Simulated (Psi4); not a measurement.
# Excited-state calculation, with input and output: C2H3B

System: C2H3B (BH2(CCH)).
Method: TDDFT (PBE)/aug-cc-pVDZ, RKS (Psi4 1.11).

The geometry comes from this level: GFN2-xTB.

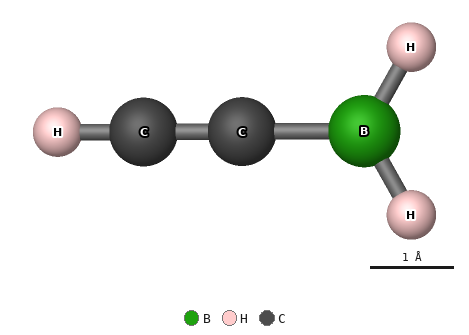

The structure as given in the input (ball-and-stick view, seen at a tilt). Bond lengths as drawn: B–C 1.50 Å, B–H 1.17 Å, C–C 1.21 Å and C–H 1.05 Å.

## The input (c2h3b.py)
```python
import psi4

psi4.set_memory('1600 MB')
psi4.set_num_threads(1)
psi4.core.set_output_file('psi4.out', False)

mol = psi4.geometry("""
0 1
B      0.568000     0.981560     0.005360
H      1.733690     0.971960     0.100340
H     -0.021130     1.988210    -0.085920
C     -0.181700    -0.313780    -0.000530
C     -0.784880    -1.359230    -0.006870
H     -1.313990    -2.268710    -0.012390
symmetry c1
""")

psi4.set_options({
    'basis': 'aug-cc-pVDZ',
    'reference': 'rks',
    'puream': True,
    'scf_type': 'pk',
    'dft_radial_points': 99,
    'dft_spherical_points': 590,
    'save_jk': True,
})

from psi4.driver.procrouting.response.scf_response import tdscf_excitations
E, wfn = psi4.energy('pbe', molecule=mol, return_wfn=True)
states = tdscf_excitations(wfn, states=4, tda=False)
for k, s in enumerate(states, 1):
    print(f"root {k}: {s['EXCITATION ENERGY'] * 27.211386:.4f} eV  f = {s['OSCILLATOR STRENGTH (LEN)']:.4f}  {s['SYMMETRY']}")
print(f'pbe energy: {E:.10f} Eh')
```

Launched with:
```bash
python c2h3b.py
```

## What the program printed
```
=> Loading Basis Set <=

    Name: AUG-CC-PVDZ
    Role: ORBITAL
    Keyword: BASIS

         ---------------------------------------------------------
                                   SCF
                              RKS Reference
                        1 Threads,   1525 MiB Core
         ---------------------------------------------------------

  ==> Geometry <==

    Molecular point group: c1
    Full point group: C1

    Geometry (in Angstrom), charge = 0, multiplicity = 1:

       Center              X                  Y                   Z               Mass
    ------------   -----------------  -----------------  -----------------  -----------------
         B            0.697992750282     1.206969644815     0.006089482255    11.009305360000
         H            1.863682750282     1.197369644815     0.101069482255     1.007825032230
         H            0.108862750282     2.213619644815    -0.085190517745     1.007825032230
         C           -0.051707249718    -0.088370355185     0.000199482255    12.000000000000
         C           -0.654887249718    -1.133820355185    -0.006140517745    12.000000000000
         H           -1.183997249718    -2.043300355185    -0.011660517745     1.007825032230

  Running in c1 symmetry.

  Rotational constants: A =      8.06712  B =      0.30349  C =      0.29249 [cm^-1]
  Rotational constants: A = 241846.17359  B =   9098.39083  C =   8768.51735 [MHz]
  Nuclear repulsion =   47.010411207859988

  Charge       = 0
  Multiplicity = 1
  Electrons    = 20
  Nalpha       = 10
  Nbeta        = 10

  ==> Algorithm <==

  SCF Algorithm Type is PK.
  DIIS enabled.
  MOM disabled.
  Fractional occupation disabled.
  Guess Type is SAD.
  Energy threshold   = 1.00e-06
  Density threshold  = 1.00e-06
  Integral threshold = 1.00e-12

  ==> Primary Basis <==

  Basis Set: AUG-CC-PVDZ
    Blend: AUG-CC-PVDZ
    Number of shells: 42
    Number of basis functions: 96
    Number of Cartesian functions: 102
    Spherical Harmonics?: true
    Max angular momentum: 2

  ==> DFT Potential <==

   => LibXC <=

    Version 7.1.2

   => Composite Functional: PBE <=

    PBE GGA Exchange-Correlation Functional

    Deriv               =              1
    GGA                 =           TRUE
    Meta                =          FALSE

    Exchange Hybrid     =          FALSE
    MP2 Hybrid          =          FALSE

   => Exchange Functionals <=

    1.0000     XC_GGA_X_PBE

   => Correlation Functionals <=

    1.0000     XC_GGA_C_PBE

   => LibXC Density Thresholds  <==

    XC_GGA_C_PBE:  1.00E-12
    XC_GGA_X_PBE:  1.00E-15

   => Molecular Quadrature <=

    Radial Scheme          =       TREUTLER
    Pruning Scheme         =           NONE
    Nuclear Scheme         =       TREUTLER

    Blocking Scheme        =         OCTREE
    BS radius alpha        =              1
    Pruning alpha          =              1
    Radial Points          =             99
    Spherical Points       =            590
    Total Points           =         338836
    Total Blocks           =           2454
    Max Points             =            256
    Max Functions          =             96
    Weights Tolerance      =       1.00E-15

  ==> Integral Setup <==

  Using in-core PK algorithm.
   Calculation information:
      Number of atoms:                   6
      Number of AO shells:              42
      Number of primitives:             96
      Number of atomic orbitals:       102
      Number of basis functions:        96

      Integral cutoff                 1.00e-12
      Number of threads:                 1

  Performing in-core PK
  Using 21682992 doubles for integral storage.
  We computed 407802 shell quartets total.
  Whereas there are 408156 unique shell quartets.

  ==> DiskJK: Disk-Based J/K Matrices <==

    J tasked:                  Yes
    K tasked:                   No
    wK tasked:                  No
    Memory [MiB]:              648
    Schwarz Cutoff:          1E-12

  Cached 50.0% of DFT collocation blocks in 0.452 [GiB].

  Minimum eigenvalue in the overlap matrix is 1.7312787344E-05.
  Reciprocal condition number of the overlap matrix is 2.0835853708E-06.
    Using symmetric orthogonalization.

  ==> Pre-Iterations <==

  SCF Guess: Superposition of Atomic Densities via on-the-fly atomic UHF (no occupation information).

   -------------------------
    Irrep   Nso     Nmo
   -------------------------
     A         96      96
   -------------------------
    Total      96      96
   -------------------------

  ==> Iterations <==

                        Total Energy        Delta E     RMS |[F,P]|

   @RKS iter SAD:  -101.84323799519134   -1.01843e+02   0.00000e+00
   @RKS iter   1:  -102.30270582090689   -4.59468e-01   7.18660e-03 DIIS/ADIIS
   @RKS iter   2:  -101.85046935560922    4.52236e-01   1.09542e-02 DIIS/ADIIS
   @RKS iter   3:  -102.57720523768275   -7.26736e-01   3.05695e-03 DIIS/ADIIS
   @RKS iter   4:  -102.59752425798132   -2.03190e-02   2.39435e-03 DIIS/ADIIS
   @RKS iter   5:  -102.62590966706931   -2.83854e-02   4.14319e-04 DIIS/ADIIS
   @RKS iter   6:  -102.62700051492141   -1.09085e-03   1.08123e-04 DIIS/ADIIS
   @RKS iter   7:  -102.62707729193420   -7.67770e-05   6.77560e-06 DIIS
   @RKS iter   8:  -102.62707754943169   -2.57497e-07   1.18678e-06 DIIS
   @RKS iter   9:  -102.62707755883757   -9.40588e-09   1.51630e-07 DIIS
  Energy and wave function converged.

  ==> Post-Iterations <==

   Electrons on quadrature grid:
      Ntotal   =   20.0000005592 ; deviation = 5.592e-07

    Orbital Energies [Eh]
    ---------------------

    Doubly Occupied:

       1A     -9.921172     2A     -9.900582     3A     -6.528346
       4A     -0.698142     5A     -0.532479     6A     -0.472324
       7A     -0.356042     8A     -0.335724     9A     -0.286845
      10A     -0.252650

    Virtual:

      11A     -0.124047    12A     -0.013323    13A     -0.005905
      14A      0.011846    15A      0.012847    16A      0.025368
      17A      0.029039    18A      0.058937    19A      0.060709
      20A      0.061404    21A      0.079608    22A      0.080309
      23A      0.105391    24A      0.112228    25A      0.119911
      26A      0.125549    27A      0.125848    28A      0.145969
      29A      0.152954    30A      0.176000    31A      0.196828
      32A      0.229121    33A      0.254403    34A      0.262363
      35A      0.262842    36A      0.300372    37A      0.309987
      38A      0.319031    39A      0.330560    40A      0.345392
      41A      0.347753    42A      0.358275    43A      0.381033
      44A      0.387440    45A      0.418606    46A      0.429217
      47A      0.430824    48A      0.440099    49A      0.455794
      50A      0.468155    51A      0.503895    52A      0.544436
      53A      0.571192    54A      0.584920    55A      0.597134
      56A      0.635276    57A      0.639451    58A      0.677404
      59A      0.718076    60A      0.726320    61A      0.789733
      62A      0.884428    63A      0.898618    64A      0.916623
      65A      0.922398    66A      0.977670    67A      1.030258
      68A      1.037318    69A      1.102990    70A      1.133877
      71A      1.137965    72A      1.235322    73A      1.300727
      74A      1.325757    75A      1.367286    76A      1.367641
      77A      1.415850    78A      1.464986    79A      1.479694
      80A      1.584140    81A      1.591893    82A      1.614437
      83A      1.638580    84A      1.693258    85A      1.750616
      86A      1.850541    87A      1.957524    88A      2.112785
      89A      2.277973    90A      2.293137    91A      2.316082
      92A      2.325620    93A      2.414728    94A      2.691899
      95A      2.975574    96A      3.557647

    Final Occupation by Irrep:
              A
    DOCC [    10 ]
    NA   [    10 ]
    NB   [    10 ]

  @RKS Final Energy:  -102.62707755883757

   => Energetics <=

    Nuclear Repulsion Energy =             47.0104112078599883
    One-Electron Energy =                -229.3883141930757006
    Two-Electron Energy =                  95.5436148670403327
    DFT Exchange-Correlation Energy =     -15.7927894406621903
    Empirical Dispersion Energy =           0.0000000000000000
    VV10 Nonlocal Energy =                  0.0000000000000000
    Total Energy =                       -102.6270775588375699

Computation Completed

Properties will be evaluated at   0.000000,   0.000000,   0.000000 [a0]

Properties computed using the SCF density matrix

 Multipole Moments:

 ------------------------------------------------------------------------------------
     Multipole            Electronic (a.u.)      Nuclear  (a.u.)        Total (a.u.)
 ------------------------------------------------------------------------------------

 L = 1.  Multiply by 2.5417464519 to convert [e a0] to [Debye]
 Dipole X            :         -0.2718433            0.0735954           -0.1982479
 Dipole Y            :         -0.4719374            0.1311336           -0.3408039
 Dipole Z            :         -0.0002061           -0.0018526           -0.0020587
 Magnitude           :                                                    0.3942762

 ------------------------------------------------------------------------------------

	total time  =         14 seconds =       0.23 minutes

******************************************************************************************
**********                               WARNING                                **********
**********       The names of excited state variables changed between 1.5       **********
**********     and 1.6. For a quick solution, remove the symmetry specifier     **********
**********   from the variable name. For full details, see 'Notes on Psivars'   **********
**********                        in the documentation.                         **********
******************************************************************************************

         ---------------------------------------------------------
                         TDSCF excitation energies
         ---------------------------------------------------------

  ==> Options <==

     Residual threshold  : 1.0000e-04
     Initial guess       : denominators
     Reference           : RHF
     Solver type         : RPA (Hamiltonian)

  ==> Requested Excitations <==

      4 singlet states with A symmetry

  ==> Seeking the lowest 4 singlet states with A symmetry

                        Generalized Hamiltonian Solver

  ==> Options <==

    Max number of iterations        = 60
    Eigenvector tolerance           = 1.0000e-04
    Max number of expansion vectors = 800

  => Iterations <=
                              Max[D[value]]     Max[|R|]   # vectors
  HamiltonianSolver iter   1:   2.44523e-01  1.70909e-01     16
  HamiltonianSolver iter   2:   1.15769e-02  4.69144e-02     20
  HamiltonianSolver iter   3:   6.05604e-04  1.85035e-02     28
  HamiltonianSolver iter   4:   6.66355e-05  6.86370e-03     36
  HamiltonianSolver iter   5:   5.99712e-06  2.80469e-03     44
  HamiltonianSolver iter   6:   1.12263e-06  1.07653e-03     50
  HamiltonianSolver iter   7:   1.47331e-07  4.38781e-04     56
  HamiltonianSolver iter   8:   1.61790e-08  2.21851e-04     60
  HamiltonianSolver iter   9:   2.94977e-09  9.42107e-05     62      Converged

******************************************************************************************
**********                               WARNING                                **********
**********  Length-gauge rotatory strengths are **NOT** gauge-origin invariant  **********
******************************************************************************************

                                    Excitation Energy         Total Energy        Oscillator Strength             Rotatory Strength
     #   Sym: GS->ES (Trans)        au              eV              au          au (length)    au (velocity)    au (length)    au (velocity)
    ---- -------------------- --------------- --------------- --------------- --------------- --------------- --------------- ---------------
     1        A->A (1 A)       0.13159         3.58066        -102.49549       0.0000          0.0000          0.0000          0.0000
     2        A->A (1 A)       0.19652         5.34747        -102.43056       0.0933          0.0916         -0.0000         -0.0000
     3        A->A (1 A)       0.21693         5.90295        -102.41015       0.0000          0.0000         -0.0000         -0.0000
     4        A->A (1 A)       0.24114         6.56178        -102.38594       0.0104          0.0110          0.0000         -0.0000

Contributing excitations and de-excitations
Only contributions with abs(coeff) > 1.00e-01 will be printed:

Excited State    1 (1 A):   0.13159 au   346.26 nm f = 0.0000
  Sums of squares: Xssq =  1.000236e+00; Yssq =  2.363108e-04; Xssq - Yssq =  1.000000e+00
     10a  ->  11a    -0.999885 (99.977%)

Excited State    2 (1 A):   0.19652 au   231.86 nm f = 0.0933
  Sums of squares: Xssq =  1.011916e+00; Yssq =  1.191555e-02; Xssq - Yssq =  1.000000e+00
      9a  ->  11a     0.934445 (87.319%)
     10a  ->  12a     0.335029 (11.224%)

Excited State    3 (1 A):   0.21693 au   210.04 nm f = 0.0000
  Sums of squares: Xssq =  1.000427e+00; Yssq =  4.268434e-04; Xssq - Yssq =  1.000000e+00
      8a  ->  11a     0.998276 (99.656%)

Excited State    4 (1 A):   0.24114 au   188.95 nm f = 0.0104
  Sums of squares: Xssq =  1.001078e+00; Yssq =  1.077535e-03; Xssq - Yssq =  1.000000e+00
      7a  ->  11a     0.998102 (99.621%)

******************************************************************************************
**********                               WARNING                                **********
**********       The names of excited state variables changed between 1.5       **********
**********     and 1.6. For a quick solution, remove the symmetry specifier     **********
**********   from the variable name. For full details, see 'Notes on Psivars'   **********
**********                        in the documentation.                         **********
******************************************************************************************
```

## Standard output
```
root 1: 3.5807 eV  f = 0.0000  A
root 2: 5.3475 eV  f = 0.0933  A
root 3: 5.9030 eV  f = 0.0000  A
root 4: 6.5618 eV  f = 0.0104  A
pbe energy: -102.6270775588 Eh
```

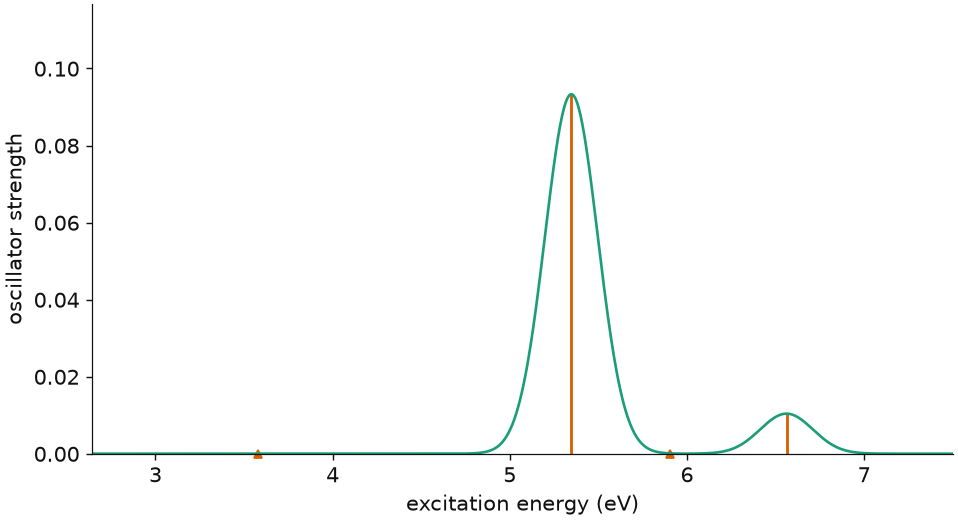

Computed excitations as sticks (degenerate states added up, dark ones marked on the axis), with a Gaussian envelope of 0.35 eV full width at half maximum, scaled to the tallest. Of the 4 states the lowest lies at 3.58 eV (f = 0.000); the strongest line is at 5.35 eV, or 232 nm (f = 0.093).

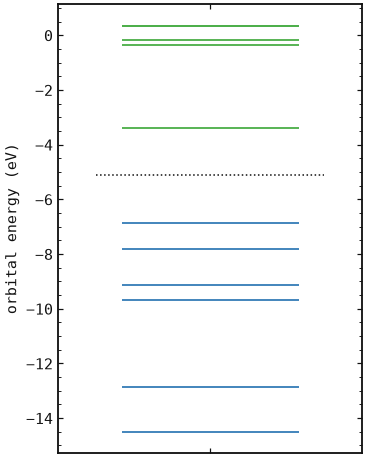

Orbital energies near the frontier; the dotted line parts filled from empty levels, and levels within 0.02 eV of each other stand side by side. Highest filled −6.88 eV, lowest empty −3.38 eV, 3.50 eV apart.

## Results in brief

- outcome: converged
- total energy: −102.627078 hartree
- basis functions: 96
- HOMO: −6.87 eV
- LUMO: −3.38 eV
- dipole moment: 1.00 D
- lowest excitation: 3.58 eV
- hardware: 1 thread of AMD EPYC (Zen 3), 24 GiB of memory available, shared host
- wall time: 74 s
- peak memory: 0.88 GiB
